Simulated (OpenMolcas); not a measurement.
# Energy and gradient calculation, with input and output: CH3FGeO (part 1 of 4)

CH3FGeO, computed with CASSCF/ANO-RCC-VDZP, DKH2 (OpenMolcas 26.06).

The geometry comes from this level: PBE0-D4/def2-TZVP.

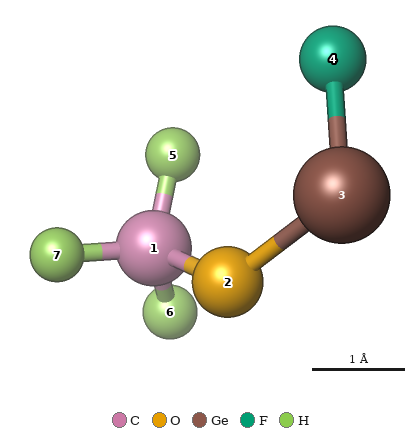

Figure 1. The structure as given in the input (ball-and-stick view, seen at a tilt; atoms are numbered from 1 in the order of the input). Sticks mark near contacts. Bond lengths as drawn: C–H 1.09 Å, C–O 1.41 Å, F–Ge 1.77 Å and Ge–O 1.76 Å.

### Summary

```json
{"quantity": "outcome", "value": "converged"}
{"quantity": "total energy", "value": "−2311.273723 hartree"}
{"quantity": "CASSCF energy", "value": "−2311.273723 hartree"}
{"quantity": "basis functions", "value": "84"}
{"quantity": "largest force", "value": "0.583 eV/Å"}
{"quantity": "hardware", "value": "1 thread of Intel Xeon @ 2.50GHz (Skylake/Cascade Lake), 160 GiB of memory available, shared host"}
{"quantity": "wall time", "value": "21 s"}
{"quantity": "peak memory", "value": "0.24 GiB"}
```

### Input
```
* CH3FGeO CASSCF

&GATEWAY
  XBAS
  C.ANO-RCC-VDZP
  O.ANO-RCC-VDZP
  Ge.ANO-RCC-VDZP
  F.ANO-RCC-VDZP
  H.ANO-RCC-VDZP
  End of Basis
  ZMAT
  C1
  O2 1 1.413127
  Ge3 2 1.764154 1 128.59759
  F4 3 1.767905 2 99.0512 1 -0.0113
  H5 1 1.092445 2 112.0734 3 -0.66263
  H6 1 1.093303 5 109.10336 2 -120.90441
  H7 1 1.093256 5 109.13036 6 -118.21651
  End of ZMAT
  RICD

&SEWARD
  Relativistic = R02E00

&RASSCF
  FileOrb = $CurrDir/step2.RasOrb
  Spin = 1
  Nactel = 4 0 0
  Inactive = 27
  Ras2 = 4
  OrbListing = NoCore

&ALASKA
```

Launch command:
```bash
export MOLCAS_MEM=1860
pymolcas step5.inp > step5.log
```

### Log
```
--- Start Module: gateway ---

                                              &GATEWAY

                       available to each process: 1.9 GB of memory, 1 thread

++    Symmetry information:
      ---------------------

                    Character Table for C1

                             E
                    a        1  x, y, xy, Rz, z, xz, Ry, yz, Rx, I
--

++    Basis set information:
      ----------------------

      Basis set label: C.ANO-RCC...3S2P1D.

      Electronic valence basis set:
      ------------------
      Associated Effective Charge   6.000000 au
      Associated Actual Charge      6.000000 au
      Nuclear Model: Point charge

      Shell  nPrim  nBasis  Cartesian Spherical Contaminant
         s      14       3        X
         p       9       2        X
         d       4       1                 X

      Basis set label: O.ANO-RCC...3S2P1D.

      Electronic valence basis set:
      ------------------
      Associated Effective Charge   8.000000 au
      Associated Actual Charge      8.000000 au
      Nuclear Model: Point charge

      Shell  nPrim  nBasis  Cartesian Spherical Contaminant
         s      14       3        X
         p       9       2        X
         d       4       1                 X

      Basis set label: GE.ANO-RCC...5S4P2D.

      Electronic valence basis set:
      ------------------
      Associated Effective Charge  32.000000 au
      Associated Actual Charge     32.000000 au
      Nuclear Model: Point charge

      Shell  nPrim  nBasis  Cartesian Spherical Contaminant
         s      20       5        X
         p      17       4        X
         d      11       2                 X

      Basis set label: F.ANO-RCC...3S2P1D.

      Electronic valence basis set:
      ------------------
      Associated Effective Charge   9.000000 au
      Associated Actual Charge      9.000000 au
      Nuclear Model: Point charge

      Shell  nPrim  nBasis  Cartesian Spherical Contaminant
         s      14       3        X
         p       9       2        X
         d       4       1                 X

      Basis set label: H.ANO-RCC...2S1P.

      Electronic valence basis set:
      ------------------
      Associated Effective Charge   1.000000 au
      Associated Actual Charge      1.000000 au
      Nuclear Model: Point charge

      Shell  nPrim  nBasis  Cartesian Spherical Contaminant
         s       8       2        X
         p       4       1        X
--

++    Molecular structure info:
      -------------------------

                    ************************************************
                    **** Cartesian Coordinates / bohr, angstrom ****
                    ************************************************

     Center  Label                x              y              z                     x              y              z
        1      C1               0.000000       0.000000       0.000000              0.000000       0.000000       0.000000
        2      O2               0.000000       0.000000       2.670423              0.000000       0.000000       1.413127
        3      GE3              2.605495       0.000000       4.750183              1.378769       0.000000       2.513689
        4      F4               5.074486      -0.000651       2.499538              2.685302      -0.000344       1.322698
        5      H5               1.912978       0.022125      -0.775798              1.012305       0.011708      -0.410534
        6      H6              -0.983969      -1.686586      -0.675106             -0.520694      -0.892503      -0.357251
        7      H7              -1.023184       1.663469      -0.673893             -0.541446       0.880270      -0.356609

                    ***************************************
                    *    InterNuclear Distances / bohr    *
                    ***************************************

               1 C1            2 O2            3 GE3           4 F4            5 H5            6 H6
    1 C1       0.000000
    2 O2       2.670423        0.000000
    3 GE3      5.417827        3.333768        0.000000
    4 F4       5.656686        5.077362        3.340856        0.000000
    5 H5       2.064422        3.941626        5.569249        4.552304        0.000000
    6 H6       2.066043        3.873672        6.720312        7.044545        3.364838        0.000000
    7 H7       2.065954        3.872788        6.734616        7.072591        3.365330        3.350285

               7 H7
    7 H7       0.000000

                    *******************************************
                    *    InterNuclear Distances / angstrom    *
                    *******************************************

               1 C1            2 O2            3 GE3           4 F4            5 H5            6 H6
    1 C1       0.000000
    2 O2       1.413127        0.000000
    3 GE3      2.866990        1.764154        0.000000
    4 F4       2.993389        2.686824        1.767905        0.000000
    5 H5       1.092445        2.085818        2.947120        2.408975        0.000000
    6 H6       1.093303        2.049859        3.556236        3.727813        1.780596        0.000000
    7 H7       1.093256        2.049391        3.563805        3.742654        1.780856        1.772894

               7 H7
    7 H7       0.000000

                    **************************************
                    *    Valence Bond Angles / degree    *
                    **************************************
                          Atom centers                 Phi
                      2 O2       1 C1       5 H5       112.07
                      2 O2       1 C1       6 H6       109.07
                      2 O2       1 C1       7 H7       109.04
                      5 H5       1 C1       6 H6       109.10
                      5 H5       1 C1       7 H7       109.13
                      6 H6       1 C1       7 H7       108.35
--

            Nuclear Potential Energy            275.68978099 au

--- Stop Module: gateway /rc=_RC_ALL_IS_WELL_ ---
--- Module gateway spent 4 seconds ---

--- Start Module: seward ---

                                              &SEWARD

                       available to each process: 1.9 GB of memory, 1 thread

               SEWARD will generate:
                  Multipole Moment integrals up to order  2
                  Kinetic Energy integrals
                  Nuclear Attraction integrals (point charge)
                  One-Electron Hamiltonian integrals
                  Velocity integrals
                  Relativistic Douglas-Kroll-Hess integrals:
                    - Parametrization         : EXP
                    - DKH order of Hamiltonian: 2
                    - DKH order of Properties : 0
                         - multipole moment operators
                         - electric potential operators
                         - contact operators
                  Orbital angular momentum around (  2.3311  -0.0001   3.5437 )
                  Velocity quadrupole around (  2.3311  -0.0001   3.5437 )
                  Atomic mean-field integrals
                  RI decomposed two-electron repulsion integrals stored Cholesky style
                   - acCD auxiliary basis
                   - CD Threshold:   1.00E-04

                   Integrals are discarded if absolute value <: 1.00E-14
                   Integral cutoff threshold is set to       <: 1.00E-16

            Nuclear Potential Energy            275.68978099 au

      Basis set specifications :
      Symmetry species         a
      Basis functions           84

--- Stop Module: seward /rc=_RC_ALL_IS_WELL_ ---
--- Module seward spent 4 seconds ---

--- Start Module: rasscf ---

                                              &RASSCF

                       available to each process: 1.9 GB of memory, 1 thread

      Header of the ONEINT file:
      --------------------------

      OrdInt status: non-squared

      Cartesian coordinates in angstrom:
      -----------------------------------------------------
      No.  Label        X            Y            Z
      -----------------------------------------------------
       1   C1         0.00000000   0.00000000   0.00000000
       2   O2         0.00000000   0.00000000   1.41312700
       3   GE3        1.37876876   0.00000000   2.51368869
       4   F4         2.68530229  -0.00034433   1.32269830
       5   H5         1.01230457   0.01170790  -0.41053436
       6   H6        -0.52069400  -0.89250271  -0.35725077
       7   H7        -0.54144563   0.88027001  -0.35660905
      -----------------------------------------------------
      Nuclear repulsion energy =  275.68978099

++    Wave function specifications:
      -----------------------------

      Number of closed shell electrons          54
      Number of electrons in active shells       4
      Max number of holes in RAS1 space          0
      Max nr of electrons in RAS3 space          0
      Number of inactive orbitals               27
      Number of active orbitals                  4
      Number of secondary orbitals              53
      Spin quantum number                      0.0
      State symmetry                             1
--

++    Orbital specifications:
      -----------------------

      Symmetry species                           1
                                                 a
      Frozen orbitals                            0
      Inactive orbitals                         27
      Active orbitals                            4
      RAS1 orbitals                              0
      RAS2 orbitals                              4
      RAS3 orbitals                              0
      Secondary orbitals                        53
      Deleted orbitals                           0
      Number of basis functions                 84
--

++    CI expansion specifications:
      ----------------------------

      Number of CSFs                            20
      Number of spin combinations               21
      Number of determinants                    36
      Number of root(s) required                 1
      Root chosen for geometry opt.              1
      CI root used                               1

      highest root included in the CI            1
      max. size of the explicit Hamiltonian     20
--

++    Optimization specifications:
      ----------------------------

      RASSCF algorithm: LK RI/DF
      Maximum number of macro iterations       200
      Maximum number of SX iterations          100
      Threshold for RASSCF energy            1.000E-08
      Threshold for max MO rotation          1.000E-01
      Threshold for max BLB element          1.000E-04
      Level shift parameter                  5.000E-01
      Make Quasi-Newton update
--

      The MO-coefficients are taken from the file:
      step2.RasOrb
      Title: RASSCF average (pseudo-natural) orbitals

      Total molecular charge    0.00

      ************************************************************************************************************************
      *                                            Wave function control section                                             *
      ************************************************************************************************************************

                                         RASSCF iterations: Energy and convergence statistics
                                         ----------------------------------------------------

          iter iter root      energy       change     param      element    value   shift minimum  type update hh:mm:ss
 Nr of preliminary CI iterations:   1
      Total energies have been shifted. Add                -2000.00 au
        1   1    4    1  -311.27372329    0.00E+00   4.59E-06   22  39 1  3.07E-06   0.00   0.00    SX    NO    0:00:00
        2   1    4    1  -311.27372329   -1.55E-10   2.51E-06   24  49 1  8.67E-07   0.00   0.00    SX    NO    0:00:00
        3   1    3    1  -311.27372329    5.18E-11   1.54E-06   22  51 1 -9.92E-07   0.00   0.00    SX    NO    0:00:00
        4   1    3    1  -311.27372329   -2.00E-11   1.27E-06   24  49 1  5.97E-07   0.00   0.00    SX    NO    0:00:00
      Convergence after  4 iterations
        5   1    3    1  -311.27372329    2.73E-12   1.27E-06   24  49 1 -4.65E-07   0.00   0.00    SX    NO    0:00:00

      ************************************************************************************************************************
                                                      Wave function printout:
                       occupation of active orbitals, and spin coupling of open shells (u,d: Spin up or down)
      ************************************************************************************************************************

      Note: transformation to natural orbitals
      has been made, which may change the order of the CSFs.

      printout of CI-coefficients larger than  0.05 for root  1
      energy=   -2311.273723
      conf/sym  1111     Coeff  Weight
             1  2200   0.98610 0.97240
             8  2002  -0.08221 0.00676
            10  udud   0.07609 0.00579
            12  0220  -0.09133 0.00834
            15  uudd  -0.07772 0.00604

      Natural orbitals and occupation numbers for root  1
      sym 1:   1.970384   1.973805   0.029420   0.026391

      ************************************************************************************************************************
      *                                                    Final results                                                     *
      ************************************************************************************************************************

++    Final optimization conditions:
      ------------------------------

      Average CI energy                           -2311.27372329
      RASSCF energy for state  1                  -2311.27372329
      Super-CI energy                                -0.00000000
      RASSCF energy change                            0.00000000
      Max change in MO coefficients              -2.062E-06
      Max non-diagonal density matrix element     1.274E-06
      Maximum BLB matrix element                 -4.646E-07
      (orbital pair  24,  49 in symmetry   1)
      Norm of electronic gradient            2.062E-06
--

      Final state energy(ies):
      ------------------------

::    RASSCF root number  1 Total energy:  -2311.27372329

++    Molecular orbitals:
      -------------------

      Pseudonatural active orbitals and approximate occupation numbers

      Molecular orbitals for symmetry species 1: a

      Orbital                 1         2         3         4         5         6         7         8         9        10
      Energy          -410.8216  -53.4632  -46.5605  -46.5594  -46.5585  -26.2604  -20.5933  -11.2832   -7.4458   -5.2551
      Occ. No.           2.0000    2.0000    2.0000    2.0000    2.0000    2.0000    2.0000    2.0000    2.0000    2.0000
```
